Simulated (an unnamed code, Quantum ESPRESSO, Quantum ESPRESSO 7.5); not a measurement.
## Pt chain with one bond drawn out by 1.0 Å: ballistic transmission

Aim: the zero-bias transmission with pwcond for this junction: Pt chain with one bond drawn out by 1.0 Å.

Method: plane-wave DFT, PBE, GBRV ultrasoft pseudopotentials (cross-check by the unnamed code with PAW datasets), in Quantum ESPRESSO 7.5.

### 1. The starting structure

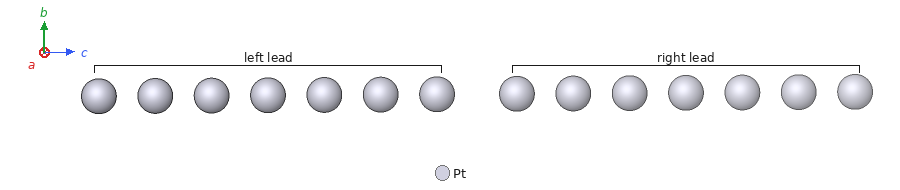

The starting structure, seen from the side, with the c axis across the page (platinum light grey).

The cell holds 14 atoms: 14 Pt. Cell: a = 7.500 Å, b = 7.500 Å, c = 34.600 Å, α = 90.0°, β = 90.0°, γ = 90.0°. Regions: left lead, 7 atoms (7 Pt); right lead, 7 atoms (7 Pt). Vacuum lies along a and b. The structure is stacked along c, and the current runs across the ab planes.

### 2. Ground state

One periodic cell holds a stretch of lead, the junction and more lead; the atoms stay as built.

The input, scf.in:

```
&control
  prefix = 'scf'
  outdir = './out'
  pseudo_dir = './pseudo'
  calculation = 'scf'
  tprnfor = .true.
/
&system
  ibrav = 0
  nat = 14
  ntyp = 1
  ecutwfc = 34
  ecutrho = 170
  occupations = 'smearing'
  smearing = 'mv'
  degauss = 0.01
/
&electrons
  conv_thr = 1e-07
  mixing_beta = 0.25
  electron_maxstep = 120
  mixing_mode = 'local-TF'
/
ATOMIC_SPECIES
  Pt  195.0840  pt_pbe_v1.4.uspp.F.UPF
CELL_PARAMETERS angstrom
  7.50000000000000 0.00000000000000 0.00000000000000
  0.00000000000000 7.50000000000000 0.00000000000000
  0.00000000000000 0.00000000000000 34.60000000000000
ATOMIC_POSITIONS crystal
  Pt  0.500000000000 0.500000000000 0.000000000000
  Pt  0.500000000000 0.500000000000 0.069364161850
  Pt  0.500000000000 0.500000000000 0.138728323699
  Pt  0.500000000000 0.500000000000 0.208092485549
  Pt  0.500000000000 0.500000000000 0.277456647399
  Pt  0.500000000000 0.500000000000 0.346820809249
  Pt  0.500000000000 0.500000000000 0.416184971098
  Pt  0.500000000000 0.500000000000 0.514450867052
  Pt  0.500000000000 0.500000000000 0.583815028902
  Pt  0.500000000000 0.500000000000 0.653179190751
  Pt  0.500000000000 0.500000000000 0.722543352601
  Pt  0.500000000000 0.500000000000 0.791907514451
  Pt  0.500000000000 0.500000000000 0.861271676301
  Pt  0.500000000000 0.500000000000 0.930635838150
K_POINTS automatic
  1 1 3 0 0 0
```

On the command line:

```sh
> OMP_NUM_THREADS=1 mpirun -n 4 pw.x -nk 1 -in scf.in > scf.out
```

Log:

```text
Program PWSCF v.7.5 starts
[citation notice left out]

     Parallel version (MPI & OpenMP), running on       4 processor cores
     Number of MPI processes:                 4
     Threads/MPI process:                     1

     MPI processes distributed on     1 nodes
[...]
Current dimensions of program PWSCF are:
     Max number of different atomic species (ntypx) = 10
     Max number of k-points (npk) =  40000
     Max angular momentum in pseudopotentials (lmaxx) =  4
     Message from routine setup:
     using ibrav=0 with symmetry is DISCOURAGED, use correct ibrav instead

     R & G space division:  proc/nbgrp/npool/nimage =       4
     Subspace diagonalization in iterative solution of the eigenvalue problem:
     a serial algorithm will be used

     Parallelization info
     --------------------
     sticks:   dense  smooth     PW     G-vecs:    dense   smooth      PW
     Min         677     544    138               122895    87894   11172
     Max         678     545    139               122922    87909   11185
     Sum        2709    2177    553               491611   351603   44715

     Using Slab Decomposition

     bravais-lattice index     =            0
     lattice parameter (alat)  =      14.1729  a.u.
     unit-cell volume          =   13133.9460 (a.u.)^3
     number of atoms/cell      =           14
     number of atomic types    =            1
     number of electrons       =       224.00
     number of Kohn-Sham states=          134
     kinetic-energy cutoff     =      34.0000  Ry
     charge density cutoff     =     170.0000  Ry
     scf convergence threshold =      1.0E-07
     mixing beta               =       0.2500
     number of iterations used =            8  local-TF  mixing
     Exchange-correlation=  SLA  PW   PBX  PBC
                           (   1   4   3   4   0   0   0)

     celldm(1)=  14.172946  celldm(2)=   0.000000  celldm(3)=   0.000000
     celldm(4)=   0.000000  celldm(5)=   0.000000  celldm(6)=   0.000000

     crystal axes: (cart. coord. in units of alat)
               a(1) = (   1.000000   0.000000   0.000000 )
               a(2) = (   0.000000   1.000000   0.000000 )
               a(3) = (   0.000000   0.000000   4.613333 )

     reciprocal axes: (cart. coord. in units 2 pi/alat)
               b(1) = (  1.000000  0.000000  0.000000 )
               b(2) = (  0.000000  1.000000  0.000000 )
               b(3) = (  0.000000  0.000000  0.216763 )

     PseudoPot. # 1 for Pt read from file:
     ./pseudo/pt_pbe_v1.4.uspp.F.UPF
     Pseudo is Ultrasoft + core correction, Zval = 16.0
     Generated by new atomic code, or converted to UPF format
     Using radial grid of  985 points,  6 beta functions with:
                l(1) =   0
                l(2) =   0
                l(3) =   1
                l(4) =   1
                l(5) =   2
                l(6) =   2
     Q(r) pseudized with  8 coefficients,  rinner =    1.300   1.300   1.300
                                                       1.300   1.300

     atomic species   valence    mass     pseudopotential
     Pt               16.00   195.08400     Pt( 1.00)

      8 Sym. Ops. (no inversion) found

   Cartesian axes

     site n.     atom                  positions (alat units)
         1        Pt     tau(   1) = (   0.5000000   0.5000000   0.0000000  )
         2        Pt     tau(   2) = (   0.5000000   0.5000000   0.3200000  )
         3        Pt     tau(   3) = (   0.5000000   0.5000000   0.6400000  )
         4        Pt     tau(   4) = (   0.5000000   0.5000000   0.9600000  )
         5        Pt     tau(   5) = (   0.5000000   0.5000000   1.2800000  )
         6        Pt     tau(   6) = (   0.5000000   0.5000000   1.6000000  )
         7        Pt     tau(   7) = (   0.5000000   0.5000000   1.9200000  )
         8        Pt     tau(   8) = (   0.5000000   0.5000000   2.3733333  )
         9        Pt     tau(   9) = (   0.5000000   0.5000000   2.6933333  )
        10        Pt     tau(  10) = (   0.5000000   0.5000000   3.0133333  )
        11        Pt     tau(  11) = (   0.5000000   0.5000000   3.3333333  )
        12        Pt     tau(  12) = (   0.5000000   0.5000000   3.6533333  )
        13        Pt     tau(  13) = (   0.5000000   0.5000000   3.9733333  )
        14        Pt     tau(  14) = (   0.5000000   0.5000000   4.2933333  )

     number of k points=     2  Marzari-Vanderbilt smearing, width (Ry)=  0.0100
                       cart. coord. in units 2pi/alat
        k(    1) = (   0.0000000   0.0000000   0.0000000), wk =   0.6666667
        k(    2) = (   0.0000000   0.0000000   0.0722543), wk =   1.3333333

     Dense  grid:   491611 G-vectors     FFT dimensions: (  60,  60, 288)

     Smooth grid:   351603 G-vectors     FFT dimensions: (  54,  54, 243)

     Estimated max dynamical RAM per process >     604.17 MB

     Estimated total dynamical RAM >       2.36 GB

     Initial potential from superposition of free atoms

     starting charge     216.9998, renormalised to     224.0000

     negative rho (up, down):  2.787E+00 0.000E+00
     Starting wfcs are  168 randomized atomic wfcs

     total cpu time spent up to now is        4.4 secs

     per-process dynamical memory:   162.9 Mb

     Self-consistent Calculation

     iteration #  1     ecut=    34.00 Ry     beta= 0.25
     Davidson diagonalization with overlap
     ethr =  1.00E-02,  avg # of iterations =  2.0

     negative rho (up, down):  3.033E+00 0.000E+00

     total cpu time spent up to now is       15.6 secs

     total energy              =   -2949.64331768 Ry
     estimated scf accuracy    <      28.93976861 Ry

     iteration #  2     ecut=    34.00 Ry     beta= 0.25
[...]
negative rho (up, down):  3.618E+00 0.000E+00

[...]
total energy              =   -2944.91290576 Ry
     estimated scf accuracy    <      14.32486385 Ry

     iteration #  3     ecut=    34.00 Ry     beta= 0.25
[...]
negative rho (up, down):  3.613E+00 0.000E+00

[...]
total energy              =   -2946.98343508 Ry
     estimated scf accuracy    <       0.98644814 Ry

     iteration #  4     ecut=    34.00 Ry     beta= 0.25
[...]
negative rho (up, down):  3.509E+00 0.000E+00

[...]
total energy              =   -2946.98018148 Ry
     estimated scf accuracy    <       0.32898826 Ry

     iteration #  5     ecut=    34.00 Ry     beta= 0.25
[...]
negative rho (up, down):  3.313E+00 0.000E+00

[...]
iteration #  7     ecut=    34.00 Ry     beta= 0.25
[...]
negative rho (up, down):  2.916E+00 0.000E+00

[...]
total energy              =   -2946.88460435 Ry
     estimated scf accuracy    <       0.04063626 Ry

     iteration #  8     ecut=    34.00 Ry     beta= 0.25
[...]
negative rho (up, down):  2.780E+00 0.000E+00

[...]
total energy              =   -2946.88347534 Ry
     estimated scf accuracy    <       0.00746572 Ry

     iteration #  9     ecut=    34.00 Ry     beta= 0.25
[...]
negative rho (up, down):  2.621E+00 0.000E+00

[...]
total energy              =   -2946.87992729 Ry
     estimated scf accuracy    <       0.00340909 Ry

     iteration # 10     ecut=    34.00 Ry     beta= 0.25
[...]
negative rho (up, down):  2.552E+00 0.000E+00

[...]
total energy              =   -2946.87895226 Ry
     estimated scf accuracy    <       0.00094841 Ry

     iteration # 11     ecut=    34.00 Ry     beta= 0.25
[...]
negative rho (up, down):  2.529E+00 0.000E+00

[...]
total energy              =   -2946.87858685 Ry
     estimated scf accuracy    <       0.00032743 Ry

     iteration # 12     ecut=    34.00 Ry     beta= 0.25
[...]
negative rho (up, down):  2.528E+00 0.000E+00

[...]
total energy              =   -2946.87855809 Ry
     estimated scf accuracy    <       0.00006101 Ry

     iteration # 13     ecut=    34.00 Ry     beta= 0.25
[...]
negative rho (up, down):  2.524E+00 0.000E+00

[...]
total energy              =   -2946.87844514 Ry
     estimated scf accuracy    <       0.00002107 Ry

     iteration # 14     ecut=    34.00 Ry     beta= 0.25
[...]
negative rho (up, down):  2.524E+00 0.000E+00

[...]
total energy              =   -2946.87844169 Ry
     estimated scf accuracy    <       0.00000551 Ry

     iteration # 15     ecut=    34.00 Ry     beta= 0.25
[...]
negative rho (up, down):  2.524E+00 0.000E+00

[...]
total energy              =   -2946.87844440 Ry
     estimated scf accuracy    <       0.00000083 Ry

     iteration # 16     ecut=    34.00 Ry     beta= 0.25
[...]
negative rho (up, down):  2.524E+00 0.000E+00

[...]
total energy              =   -2946.87844563 Ry
     estimated scf accuracy    <       0.00000024 Ry

     iteration # 17     ecut=    34.00 Ry     beta= 0.25
[...]
negative rho (up, down):  2.525E+00 0.000E+00

[...]
total energy              =   -2946.87844667 Ry
     estimated scf accuracy    <       0.00000014 Ry

     iteration # 18     ecut=    34.00 Ry     beta= 0.25
[...]
negative rho (up, down):  2.525E+00 0.000E+00

[...]
End of self-consistent calculation

          k = 0.0000 0.0000 0.0000 ( 43969 PWs)   bands (ev):

   -55.9510 -55.9454 -55.8773 -55.7201 -55.6347 -55.5270 -55.3979 -55.2838
   -55.1698 -55.0624 -54.8903 -54.8420 -54.5274 -54.5274 -54.5274 -54.5274
   -54.5083 -54.4986 -54.4664 -54.4664 -54.4664 -54.4664 -54.4496 -54.4496
   -54.4073 -54.4073 -54.4070 -54.4070 -54.3960 -54.3960 -54.3194 -54.3194
   -54.3150 -54.3150 -54.2409 -54.2409 -54.2406 -54.2406 -53.7359 -53.7359
   -53.7351 -53.7351  -9.5120  -9.2828  -8.9344  -8.3114  -7.7305  -6.8752
    -6.8752  -6.8323  -6.7833  -6.7833  -6.6270  -6.6270  -6.3191  -6.3191
    -6.1940  -6.0223  -6.0223  -5.6311  -5.6311  -5.2539  -5.2539  -5.0536
    -4.7451  -4.7451  -4.6816  -4.6224  -4.5885  -4.5400  -4.5355  -4.5255
    -4.5211  -4.4794  -4.4770  -4.4728  -4.3641  -4.3641  -4.3546  -4.3507
    -4.3353  -4.2779  -4.2743  -4.1782  -4.1751  -4.1667  -4.0531  -4.0502
    -3.9281  -3.9258  -3.9100  -3.8333  -3.8312  -3.7873  -3.7873  -3.7425
    -3.7314  -3.7299  -3.6496  -3.5930  -3.5916  -3.5330  -3.5319  -3.4903
    -3.4875  -3.4412  -3.4392  -3.4354  -3.4354  -3.3440  -3.2385  -3.0907
    -3.0599  -2.9440  -2.9324  -2.9324  -2.8256  -2.6935  -2.6935  -2.3932
    -2.3932  -1.9004  -1.6271   0.2639   0.3743   0.6510   0.6510   0.9207
     0.9207   1.0782   1.0782   1.6597   1.6597   1.8020

          k = 0.0000 0.0000 0.0723 ( 43958 PWs)   bands (ev):

   -55.9509 -55.9454 -55.8772 -55.7202 -55.6346 -55.5272 -55.3977 -55.2840
   -55.1697 -55.0625 -54.8903 -54.8420 -54.5274 -54.5274 -54.5274 -54.5274
   -54.5083 -54.4986 -54.4664 -54.4664 -54.4664 -54.4664 -54.4496 -54.4496
   -54.4073 -54.4073 -54.4070 -54.4070 -54.3960 -54.3960 -54.3194 -54.3194
   -54.3150 -54.3150 -54.2409 -54.2409 -54.2406 -54.2406 -53.7359 -53.7359
   -53.7351 -53.7351  -9.5090  -9.2943  -8.9116  -8.3557  -7.6536  -6.9576
    -6.8745  -6.8745  -6.7859  -6.7859  -6.6228  -6.6228  -6.3271  -6.3271
    -6.0241  -6.0075  -6.0075  -5.6550  -5.6550  -5.2730  -5.2189  -5.2189
    -4.7966  -4.7966  -4.6787  -4.6258  -4.5398  -4.5352  -4.5260  -4.5254
    -4.5216  -4.4766  -4.4724  -4.3719  -4.3556  -4.3516  -4.3031  -4.2972
    -4.2972  -4.2761  -4.2725  -4.1803  -4.1772  -4.1481  -4.0504  -4.0477
    -3.9865  -3.9319  -3.9295  -3.8709  -3.8709  -3.8291  -3.8272  -3.7521
    -3.7343  -3.7327  -3.6410  -3.5902  -3.5889  -3.5361  -3.5349  -3.4887
    -3.4860  -3.4414  -3.4395  -3.4081  -3.3353  -3.3353  -3.2750  -3.1028
    -3.0295  -3.0295  -2.9317  -2.8370  -2.8235  -2.6304  -2.6304  -2.4114
    -2.4114  -2.3376  -1.1048  -0.3731   0.6756   0.6756   0.8346   0.8346
     0.9780   1.2051   1.2051   1.4800   1.4801   1.5214

     the Fermi energy is    -3.0882 ev

!    total energy              =   -2946.87844774 Ry
     estimated scf accuracy    <       0.00000005 Ry
     smearing contrib. (-TS)   =       0.00088935 Ry
     internal energy E=F+TS    =   -2946.87933709 Ry

     The total energy is F=E-TS. E is the sum of the following terms:
     one-electron contribution =   -3395.96951898 Ry
     hartree contribution      =    1701.47913588 Ry
     xc contribution           =    -793.33261050 Ry
     ewald contribution        =    -459.05634349 Ry

     convergence has been achieved in  18 iterations

     negative rho (up, down):  2.525E+00 0.000E+00

     Forces acting on atoms (cartesian axes, Ry/au):

     atom    1 type  1   force =     0.00000000    0.00000000   -0.00474868
     atom    2 type  1   force =     0.00000000    0.00000000   -0.01201875
     atom    3 type  1   force =     0.00000000    0.00000000    0.00415407
     atom    4 type  1   force =     0.00000000    0.00000000    0.01446556
     atom    5 type  1   force =     0.00000000    0.00000000    0.01061468
     atom    6 type  1   force =     0.00000000    0.00000000   -0.00585819
     atom    7 type  1   force =     0.00000000    0.00000000   -0.00884213
     atom    8 type  1   force =     0.00000000    0.00000000    0.00883760
     atom    9 type  1   force =     0.00000000    0.00000000    0.00586188
     atom   10 type  1   force =     0.00000000    0.00000000   -0.01061057
     atom   11 type  1   force =     0.00000000    0.00000000   -0.01446895
     atom   12 type  1   force =     0.00000000    0.00000000   -0.00415253
     atom   13 type  1   force =     0.00000000    0.00000000    0.01202343
     atom   14 type  1   force =     0.00000000    0.00000000    0.00474260

     Total force =     0.035176     Total SCF correction =     0.000621

[...]
=------------------------------------------------------------------------------=
   JOB DONE.
=------------------------------------------------------------------------------=
```

Elapsed: 3.1 min, on 4 MPI ranks of Arm Neoverse V1, shared host; peak memory 2.3 GiB.

Numbers from this step:

| Quantity | Value |
| --- | --- |
| free energy | -40094.3238 eV |
| Fermi energy | -3.088 eV |

The program's own clock; routines nest. Time by routine:

| routine | wall time (s) | calls |
| --- | --- | --- |
| PWSCF | 186.9 | 1 |
| electrons | 180.4 | 1 |
| c_bands | 135.9 | 18 |
| cegterg | 134 | 36 |
| h_psi | 79.09 | 154 |
| fftw | 64.71 | 26470 |
| vloc_psi | 56.13 | 154 |
| sum_band | 24.56 | 18 |
| calbec | 17.51 | 198 |
| mix_rho | 12.07 | 18 |
| h_psi:calbec | 11.4 | 154 |
| add_vuspsi | 11.38 | 154 |
| s_psi | 11.33 | 154 |
| ffts | 8.13 | 2128 |

The run needed 18 iterations to bring the estimated error under 1e-07 Ry; the largest force on any atom, held or free, is 0.37 eV/Å.

(Continued in part 2 of 4.)

[Logs are printed without paths, hosts, clocks, repeated set-up lines and the standing remarks that a program may print on its own settings, such as how far it seeks lower states.]

[Hosts, paths, dates, database ids (printed as entryN), source tags and the programs' standing remarks are cut or masked in the printed files.]

[Maps of the electrostatic potential energy from the unnamed code leave out the sawtooth potential of an applied field or a dipole correction, so their vacuum need not be flat; planar profiles and work functions include it.]
